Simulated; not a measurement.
# CHF₃O: an energy map over bond length O1–C2 and bond length C2–F4

Aim: map the energy of CHF₃O, SMILES OC(F)(F)F over two coordinates, and find its wells, ridges and stiffness.

Program: an electronic-structure code. Level of theory: RKS wB97X-V/def2-SVP. These are calculated values, not measurements.

**1. The starting structure**

SMILES `OC(F)(F)F`, 6 atoms, charge 0, spin multiplicity 1.

Atoms are counted from 1 here; the program's logs count them from 0.

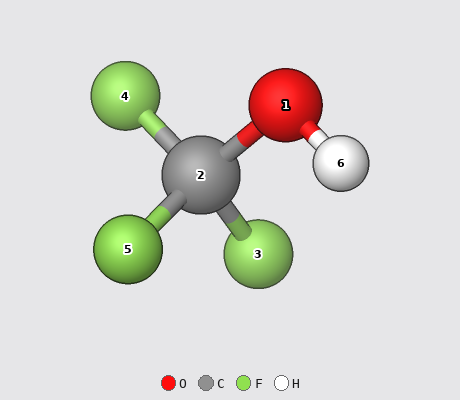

As it starts; oxygen red, carbon grey, fluorine green, hydrogen white; atoms are numbered from 1 in the order of the file.

Geometry (Å):

```xyz
6
charge 0, multiplicity 1
O    -0.27314    0.22556    1.04431
C     0.12583   -0.21470   -0.16932
F    -0.90139   -0.29254   -1.05328
F     0.65515   -1.43086   -0.02199
F     1.05563    0.59779   -0.73313
H    -0.66208    1.11475    0.93340
```

This geometry comes from a loose relaxation at PBE in a small basis, which is not shown.

**2. Relaxing the molecule**

input.yaml reads:

```yaml
crystal:
  periodic: [false, false, false]
  atoms:
    - { symbol: O, position_ang: [-0.273136, 0.225562, 1.044314] }
    - { symbol: C, position_ang: [0.125827, -0.214704, -0.169322] }
    - { symbol: F, position_ang: [-0.901388, -0.292543, -1.053281] }
    - { symbol: F, position_ang: [0.655152, -1.430863, -0.021988] }
    - { symbol: F, position_ang: [1.055628, 0.597792, -0.733126] }
    - { symbol: H, position_ang: [-0.662083, 1.114746, 0.933403] }
basis:
  gaussian: { orbitals: def2-SVP }
hamiltonian:
  xc: { name: wB97X-V }
output:
  forces: true
relax:
  f_tol: 0.003
  max_steps: 120
```

Command:

```bash
> dft run input.yaml --threads 1 --pin off --max-ram 2560MiB --backend cpu --events-out ev --progress --plain --runs-dir out
```

Log (excerpt; [...] marks lines left out):

```text
Warning: RAYON_NUM_THREADS=1 ignored (pool sized by the plan → 1); use --threads N
[...]
Functional definition: wB97X-V
[...]
      + integral(e_c_pw_opposite_spin*poly(b97_u_opposite, cos0, cos1)) + vv10(b, c)
787 factors; integrals over basis functions are off by at most 2.1e-4 eV
187 factors; integrals over basis functions are off by at most 4.7e-7 eV
[...]
mean field -11239.07623187 eV, -413.0284334017 hartree, gradient 5.2e-5 eV, S^2 0.000000; 0 other end points of the search recorded, 0 dependent functions left out
[...]
reference -11239.07623114 eV, -413.0284333749 hartree; 21, 21 occupied and 54, 54 virtual orbitals, 787 factors
relax step   1: F+E_penalty+E_count = -11239.07623187 eV  Δ(F+E_penalty+E_count) = +0.000e0 eV  max|allowed force component| = 6.347e-1 eV/Å  Δτ_max = 0.0000 Å  (24 SCF iters, accepted)
[...]
relax step   5: F+E_penalty+E_count = -11239.09872662 eV  Δ(F+E_penalty+E_count) = -1.365e-5 eV  max|allowed force component| = 1.538e-2 eV/Å  Δτ_max = 0.0025 Å  (20 SCF iters, accepted)
[...]
relax step   6: F+E_penalty+E_count = -11239.09873067 eV  Δ(F+E_penalty+E_count) = -4.043e-6 eV  max|allowed force component| = 4.657e-4 eV/Å  Δτ_max = 0.0006 Å  (20 SCF iters, accepted)
787 factors; integrals over basis functions are off by at most 2.1e-4 eV
187 factors; integrals over basis functions are off by at most 4.6e-7 eV
mean field -11239.09873067 eV, -413.0292602172 hartree, gradient 3.3e-5 eV, S^2 0.000000; 1 other end points of the search recorded, 0 dependent functions left out
[...]
reference -11239.09872994 eV, -413.0292601906 hartree; 21, 21 occupied and 54, 54 virtual orbitals, 787 factors
Total energy: -11239.09872994 eV, -413.0292601906 hartree
Atom 0 at    -0.272799     0.227895     1.032941 Å, force    -0.000424     0.000301     0.000466 eV/Å
Atom 1 at     0.126083    -0.215121    -0.170674 Å, force     0.000164    -0.000405     0.000145 eV/Å
Atom 2 at    -0.890803    -0.291702    -1.042072 Å, force     0.000135    -0.000134    -0.000117 eV/Å
Atom 3 at     0.650972    -1.420003    -0.026071 Å, force    -0.000024     0.000240    -0.000388 eV/Å
Atom 4 at     1.045007     0.589582    -0.724989 Å, force    -0.000027    -0.000060    -0.000140 eV/Å
Atom 5 at    -0.658461     1.109339     0.930865 Å, force     0.000175     0.000059     0.000033 eV/Å
Dipole moment:    -0.185806     0.368038     0.108910 e Å
```

It took 46 s on 1 thread of Arm Neoverse V1, shared host; peak memory 0.19 GiB.

Relaxation path:

```
step  energy from step 1 (eV)  largest force component (eV/Å)
   1                   0.0000                          0.6347
   2                  -0.0195                          0.2365
   3                  -0.0224                          0.0395
   4                  -0.0225                          0.0130
   5                  -0.0225                          0.0154
   6                  -0.0225                          0.0005
```

Distances of close pairs at the start and the end, largest changes first:

```
 bond  before (Å)  after (Å)  change (Å)
C2–F3       1.357      1.341      -0.016
C2–F5       1.357      1.341      -0.016
C2–F4       1.335      1.322      -0.012
O1–H6       0.977      0.968      -0.009
O1–C2       1.351      1.343      -0.008
```

**3. Setting up the map**

First coordinate, bond length O1–C2: 11 values from 1.128 to 1.746 Å. Second coordinate, bond length C2–F4: 11 values from 1.137 to 1.851 Å.

Nothing else is relaxed (all other coordinates rigid). Energies count from the relaxed molecule at the same level.

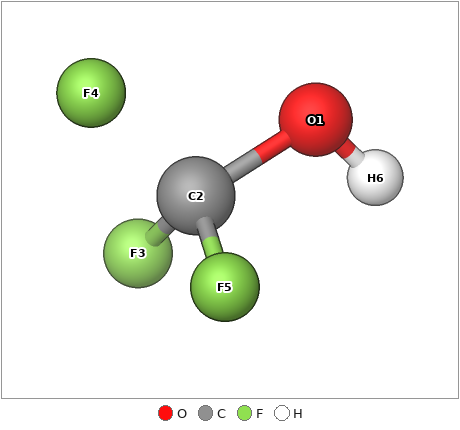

The geometry at bond length O1–C2 = 1.561 Å, bond length C2–F4 = 1.708 Å.

Of the runs on the grid, 3 are shown in the steps below; the others differ only in the two coordinates.

**4. Grid point bond length O1–C2 = 1.314 Å, bond length C2–F4 = 1.351 Å**

input.yaml reads:

```yaml
crystal:
  periodic: [false, false, false]
  atoms:
    - { symbol: O, position_ang: [-0.272799, 0.227895, 1.032941] }
    - { symbol: C, position_ang: [0.117426, -0.205505, -0.14455] }
    - { symbol: F, position_ang: [-0.89946, -0.282087, -1.015948] }
    - { symbol: F, position_ang: [0.653756, -1.436651, 0.003205] }
    - { symbol: F, position_ang: [1.036349, 0.599197, -0.698865] }
    - { symbol: H, position_ang: [-0.658461, 1.109339, 0.930865] }
basis:
  gaussian: { orbitals: def2-SVP }
hamiltonian:
  xc: { name: wB97X-V }
output:
  forces: true
```

Command:

```bash
> dft run input.yaml --threads 1 --pin off --max-ram 2560MiB --backend cpu --events-out ev --progress --plain --runs-dir out
```

Log (excerpt; [...] marks lines left out):

```text
Warning: RAYON_NUM_THREADS=1 ignored (pool sized by the plan → 1); use --threads N
[...]
[... 1 set-up line as earlier in the session ...]
[...]
      + integral(e_c_pw_opposite_spin*poly(b97_u_opposite, cos0, cos1)) + vv10(b, c)
718 factors; integrals over basis functions are off by at most 1.2e-3 eV
138 factors; integrals over basis functions are off by at most 7.6e-6 eV
[...]
mean field -11239.06394997 eV, -413.0279820502 hartree, gradient 4.5e-5 eV, S^2 0.000000; 0 other end points of the search recorded, 0 dependent functions left out
[...]
reference -11239.06394925 eV, -413.0279820238 hartree; 21, 21 occupied and 54, 54 virtual orbitals, 718 factors
Total energy: -11239.06394925 eV, -413.0279820238 hartree
Atom 0 at    -0.272799     0.227895     1.032941 Å, force    -0.368905     0.392493     1.159383 eV/Å
Atom 1 at     0.117426    -0.205505    -0.144550 Å, force     0.663657    -1.153864    -0.844246 eV/Å
Atom 2 at    -0.899460    -0.282087    -1.015948 Å, force     0.059527    -0.108822    -0.086135 eV/Å
Atom 3 at     0.653756    -1.436651     0.003205 Å, force    -0.407413     0.967864    -0.202612 eV/Å
Atom 4 at     1.036349     0.599197    -0.698865 Å, force     0.066196    -0.105698    -0.085065 eV/Å
Atom 5 at    -0.658461     1.109339     0.930865 Å, force    -0.013061     0.008027     0.058675 eV/Å
Dipole moment:    -0.203644     0.401182     0.125666 e Å
```

Wall time 7.8 s (1 thread of Arm Neoverse V1, shared host); peak memory 0.17 GiB.

That is 0.8 kcal/mol from the zero.

**5. Point bond length O1–C2 = 1.561 Å, bond length C2–F4 = 1.708 Å**

input.yaml reads:

```yaml
crystal:
  periodic: [false, false, false]
  atoms:
    - { symbol: O, position_ang: [-0.272799, 0.227895, 1.032941] }
    - { symbol: C, position_ang: [0.190778, -0.286974, -0.36589] }
    - { symbol: F, position_ang: [-0.826108, -0.363555, -1.237287] }
    - { symbol: F, position_ang: [0.868833, -1.843448, -0.179091] }
    - { symbol: F, position_ang: [1.109702, 0.517728, -0.920204] }
    - { symbol: H, position_ang: [-0.658461, 1.109339, 0.930865] }
basis:
  gaussian: { orbitals: def2-SVP }
hamiltonian:
  xc: { name: wB97X-V }
output:
  forces: true
```

Command:

```bash
> dft run input.yaml --threads 1 --pin off --max-ram 2560MiB --backend cpu --events-out ev --progress --plain --runs-dir out
```

Log (excerpt; [...] marks lines left out):

```text
Warning: RAYON_NUM_THREADS=1 ignored (pool sized by the plan → 1); use --threads N
[...]
[... 1 set-up line as earlier in the session ...]
[...]
      + integral(e_c_pw_opposite_spin*poly(b97_u_opposite, cos0, cos1)) + vv10(b, c)
713 factors; integrals over basis functions are off by at most 1.2e-3 eV
138 factors; integrals over basis functions are off by at most 9.5e-6 eV
[...]
mean field -11236.47226362 eV, -412.9327393338 hartree, gradient 1.2e-5 eV, S^2 0.000000; 0 other end points of the search recorded, 0 dependent functions left out
[...]
reference -11236.47226287 eV, -412.9327393060 hartree; 21, 21 occupied and 54, 54 virtual orbitals, 713 factors
Total energy: -11236.47226287 eV, -412.9327393060 hartree
Atom 0 at    -0.272799     0.227895     1.032941 Å, force     2.023026    -2.876652    -4.346341 eV/Å
Atom 1 at     0.190778    -0.286974    -0.365890 Å, force     0.011337    -0.955656     2.583375 eV/Å
Atom 2 at    -0.826108    -0.363555    -1.237287 Å, force     1.429183    -0.570185     1.642300 eV/Å
Atom 3 at     0.868833    -1.843448    -0.179091 Å, force    -2.601678     5.907517    -0.537164 eV/Å
Atom 4 at     1.109702     0.517728    -0.920204 Å, force    -0.902377    -1.631693     1.260786 eV/Å
Atom 5 at    -0.658461     1.109339     0.930865 Å, force     0.040509     0.126670    -0.602956 eV/Å
Dipole moment:    -0.263294     0.598691    -0.059008 e Å
```

Run time: 8.2 s. Hardware: 1 thread of Arm Neoverse V1, shared host; peak memory 0.17 GiB.

Energy on the map's scale: 61 kcal/mol.

**6. Point bond length O1–C2 = 1.252 Å, bond length C2–F4 = 1.637 Å**

input.yaml reads:

```yaml
crystal:
  periodic: [false, false, false]
  atoms:
    - { symbol: O, position_ang: [-0.272799, 0.227895, 1.032941] }
    - { symbol: C, position_ang: [0.099013, -0.185056, -0.088991] }
    - { symbol: F, position_ang: [-0.917873, -0.261637, -0.960389] }
    - { symbol: F, position_ang: [0.748882, -1.676829, 0.090043] }
    - { symbol: F, position_ang: [1.017937, 0.619647, -0.643306] }
    - { symbol: H, position_ang: [-0.658461, 1.109339, 0.930865] }
basis:
  gaussian: { orbitals: def2-SVP }
hamiltonian:
  xc: { name: wB97X-V }
output:
  forces: true
```

Command:

```bash
> dft run input.yaml --threads 1 --pin off --max-ram 2560MiB --backend cpu --events-out ev --progress --plain --runs-dir out
```

Log (excerpt; [...] marks lines left out):

```text
Warning: RAYON_NUM_THREADS=1 ignored (pool sized by the plan → 1); use --threads N
[...]
[... 1 set-up line as earlier in the session ...]
[...]
      + integral(e_c_pw_opposite_spin*poly(b97_u_opposite, cos0, cos1)) + vv10(b, c)
711 factors; integrals over basis functions are off by at most 1.2e-3 eV
138 factors; integrals over basis functions are off by at most 7.8e-6 eV
[...]
mean field -11237.69774506 eV, -412.9777749459 hartree, gradient 2.7e-5 eV, S^2 0.000000; 0 other end points of the search recorded, 0 dependent functions left out
[...]
reference -11237.69774434 eV, -412.9777749194 hartree; 21, 21 occupied and 54, 54 virtual orbitals, 711 factors
Total energy: -11237.69774434 eV, -412.9777749194 hartree
Atom 0 at    -0.272799     0.227895     1.032941 Å, force    -0.924632     0.583974     4.021787 eV/Å
Atom 1 at     0.099013    -0.185056    -0.088991 Å, force     2.455441    -4.148911    -3.457064 eV/Å
Atom 2 at    -0.917873    -0.261637    -0.960389 Å, force     0.721672    -0.768479     0.047824 eV/Å
Atom 3 at     0.748882    -1.676829     0.090043 Å, force    -2.291316     5.297584    -0.736085 eV/Å
Atom 4 at     1.017937     0.619647    -0.643306 Å, force     0.106543    -1.048840    -0.052884 eV/Å
Atom 5 at    -0.658461     1.109339     0.930865 Å, force    -0.067709     0.084672     0.176422 eV/Å
Dipole moment:    -0.318084     0.646520     0.142326 e Å
```

Run time: 7.8 s. Hardware: 1 thread of Arm Neoverse V1, shared host; peak memory 0.17 GiB.

That is 32 kcal/mol from the zero.

**7. The map**

121 points were computed. Energies in kcal/mol, from the relaxed molecule at the same level:

| bond length C2–F4 (Å) ↓, bond length O1–C2 (Å) → | 1.128 | 1.190 | 1.252 | 1.314 | 1.375 | 1.437 | 1.499 | 1.561 | 1.623 | 1.684 | 1.746 |
| --- | --- | --- | --- | --- | --- | --- | --- | --- | --- | --- | --- |
| 1.851 | 90 | 71 | 62 | 59 | 61 | 67 | 74 | 82 | 91 | 100 | 109 |
| 1.780 | 81 | 62 | 52 | 49 | 51 | 56 | 63 | 71 | 80 | 89 | 98 |
| 1.708 | 71 | 52 | 42 | 39 | 41 | 46 | 52 | 61 | 69 | 78 | 88 |
| 1.637 | 62 | 42 | 32 | 29 | 31 | 35 | 42 | 50 | 59 | 68 | 77 |
| 1.565 | 54 | 33 | 23 | 20 | 21 | 25 | 32 | 40 | 48 | 57 | 67 |
| 1.494 | 46 | 26 | 15 | 11 | 12 | 16 | 23 | 31 | 39 | 48 | 57 |
| 1.423 | 41 | 20 | 9 | 5 | 5 | 9 | 15 | 23 | 31 | 40 | 49 |
| 1.351 | 39 | 17 | 5 | 1 | 1 | 5 | 10 | 18 | 26 | 35 | 43 |
| 1.280 | 42 | 19 | 7 | 2 | 1 | 5 | 10 | 17 | 25 | 33 | 42 |
| 1.208 | 53 | 29 | 16 | 10 | 9 | 11 | 16 | 23 | 31 | 39 | 47 |
| 1.137 | 75 | 50 | 35 | 28 | 27 | 29 | 33 | 39 | 47 | 55 | 63 |

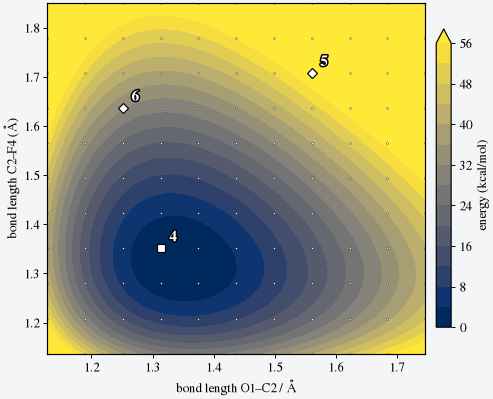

The map; numbers mark the steps of this session that print a point's run. Drawn: filled contours, dots at the grid points, one colour for all values above the top of the scale. Between grid points the surface is interpolated.

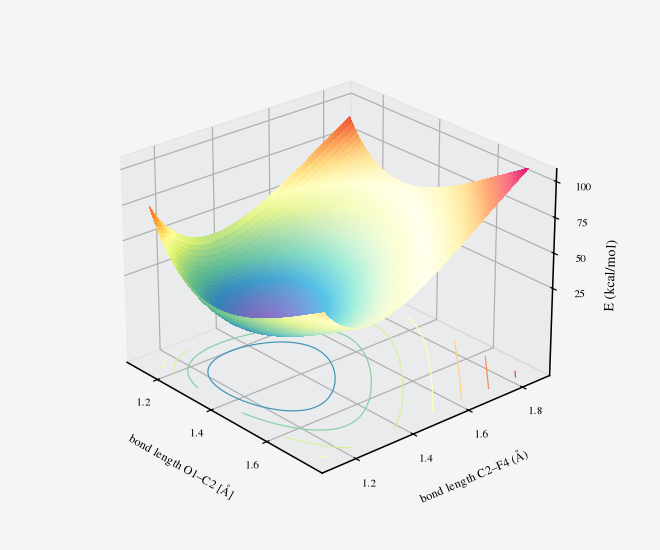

The same map in relief. In the figure: a relief with its contours projected below.

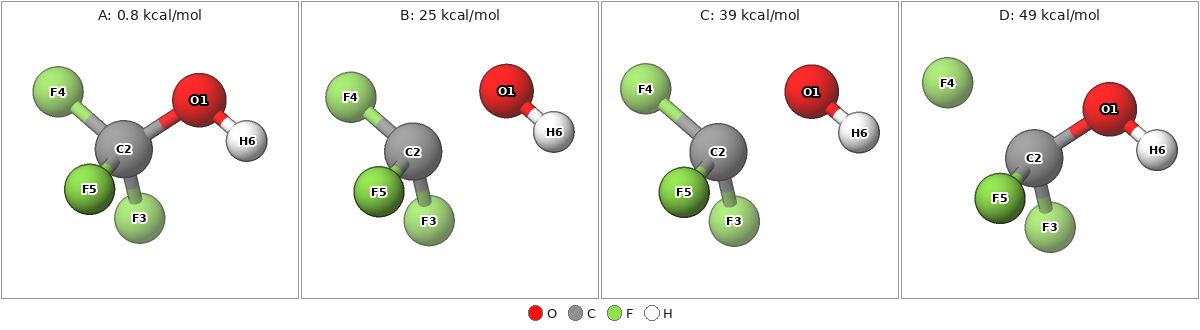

Structures on the grid, at one scale: A at bond length O1–C2 = 1.314 Å, bond length C2–F4 = 1.351 Å; B at bond length O1–C2 = 1.623 Å, bond length C2–F4 = 1.280 Å; C at bond length O1–C2 = 1.623 Å, bond length C2–F4 = 1.494 Å; D at bond length O1–C2 = 1.314 Å, bond length C2–F4 = 1.780 Å.

On the same grid, dipole moment (D):

```csv
"bond length C2–F4 (Å) ↓, bond length O1–C2 (Å) →",1.128,1.190,1.252,1.314,1.375,1.437,1.499,1.561,1.623,1.684,1.746
1.851,4.74,4.51,4.30,4.12,3.97,3.84,3.73,3.64,3.57,3.52,3.47
1.780,4.48,4.25,4.05,3.87,3.73,3.60,3.49,3.40,3.33,3.28,3.24
1.708,4.21,3.99,3.79,3.62,3.47,3.35,3.24,3.15,3.08,3.03,2.99
1.637,3.94,3.72,3.53,3.36,3.21,3.09,2.98,2.90,2.83,2.77,2.73
1.565,3.67,3.45,3.26,3.09,2.94,2.82,2.71,2.63,2.56,2.50,2.46
1.494,3.39,3.18,2.98,2.81,2.67,2.54,2.44,2.35,2.28,2.22,2.18
1.423,3.11,2.90,2.71,2.53,2.39,2.26,2.15,2.06,1.98,1.93,1.89
1.351,2.83,2.62,2.42,2.24,2.09,1.95,1.84,1.74,1.67,1.61,1.58
1.280,2.56,2.34,2.14,1.95,1.79,1.64,1.52,1.42,1.34,1.29,1.26
1.208,2.29,2.06,1.85,1.65,1.48,1.32,1.18,1.07,0.99,0.95,0.94
1.137,2.04,1.80,1.58,1.36,1.17,0.98,0.82,0.70,0.63,0.61,0.65
```

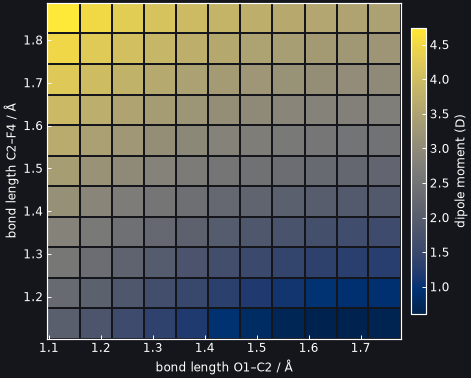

The dipole moment over the grid. Drawn: one coloured cell a grid point.

The largest force on an atom (eV/Å) at each point:

| bond length C2–F4 (Å) ↓, bond length O1–C2 (Å) → | 1.128 | 1.190 | 1.252 | 1.314 | 1.375 | 1.437 | 1.499 | 1.561 | 1.623 | 1.684 | 1.746 |
| --- | --- | --- | --- | --- | --- | --- | --- | --- | --- | --- | --- |
| 1.851 | 16.8 | 9.7 | 6.0 | 6.1 | 6.2 | 6.2 | 6.2 | 6.3 | 6.3 | 6.3 | 6.3 |
| 1.780 | 17.0 | 10.0 | 6.1 | 6.2 | 6.3 | 6.3 | 6.4 | 6.4 | 6.4 | 6.5 | 6.4 |
| 1.708 | 17.3 | 10.3 | 6.0 | 6.2 | 6.3 | 6.4 | 6.4 | 6.5 | 6.5 | 6.5 | 6.5 |
| 1.637 | 17.5 | 10.4 | 5.9 | 6.0 | 6.1 | 6.2 | 6.3 | 6.4 | 6.4 | 6.4 | 6.4 |
| 1.565 | 17.9 | 10.5 | 6.0 | 5.5 | 5.7 | 5.8 | 5.9 | 6.0 | 6.0 | 6.1 | 6.1 |
| 1.494 | 18.3 | 10.4 | 5.9 | 4.7 | 4.9 | 5.0 | 5.2 | 5.4 | 5.7 | 5.9 | 5.9 |
| 1.423 | 18.7 | 10.5 | 5.4 | 3.3 | 3.5 | 3.7 | 4.6 | 5.3 | 5.6 | 5.8 | 5.8 |
| 1.351 | 19.3 | 11.0 | 5.3 | 1.6 | 1.4 | 3.2 | 4.4 | 5.1 | 5.5 | 5.7 | 5.8 |
| 1.280 | 19.9 | 11.6 | 5.7 | 2.4 | 2.1 | 3.1 | 4.2 | 5.0 | 5.4 | 5.6 | 5.7 |
| 1.208 | 20.7 | 12.2 | 8.2 | 7.7 | 7.3 | 7.0 | 7.3 | 7.6 | 7.6 | 7.6 | 7.5 |
| 1.137 | 21.7 | 17.1 | 16.4 | 15.8 | 15.3 | 14.9 | 14.5 | 14.2 | 14.0 | 13.9 | 13.9 |

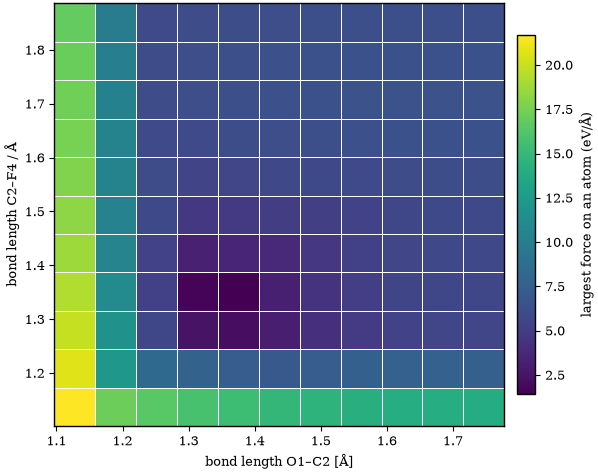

The largest force on an atom over the grid. In the figure: one coloured cell a grid point.

**8. Outcome**

| quantity | value |
| --- | --- |
| lowest point | bond length O1–C2 = 1.314 Å, bond length C2–F4 = 1.351 Å, 0.8 kcal/mol |
| highest computed point | bond length O1–C2 = 1.746 Å, bond length C2–F4 = 1.851 Å, 108 kcal/mol above the lowest |
| dipole moment (D) | 0.61 at bond length O1–C2 = 1.684 Å, bond length C2–F4 = 1.137 Å to 4.74 at bond length O1–C2 = 1.128 Å, bond length C2–F4 = 1.851 Å; 2.24 at the lowest point |
| largest force on an atom (eV/Å) | 1.4 at bond length O1–C2 = 1.375 Å, bond length C2–F4 = 1.351 Å to 21.7 at bond length O1–C2 = 1.128 Å, bond length C2–F4 = 1.137 Å; 1.6 at the lowest point |
| time for the whole task | 17 min on 1 thread, shared host |

What this shows: The lowest computed point is at bond length O1–C2 = 1.314 Å, bond length C2–F4 = 1.351 Å, 0.8 kcal/mol from the relaxed molecule at the same level. The grid shows no other well, apart from its symmetry copies. The highest computed point, bond length O1–C2 = 1.746 Å, bond length C2–F4 = 1.851 Å, lies 108 kcal/mol above the lowest. Round the minimum the two coordinates are nearly uncoupled.
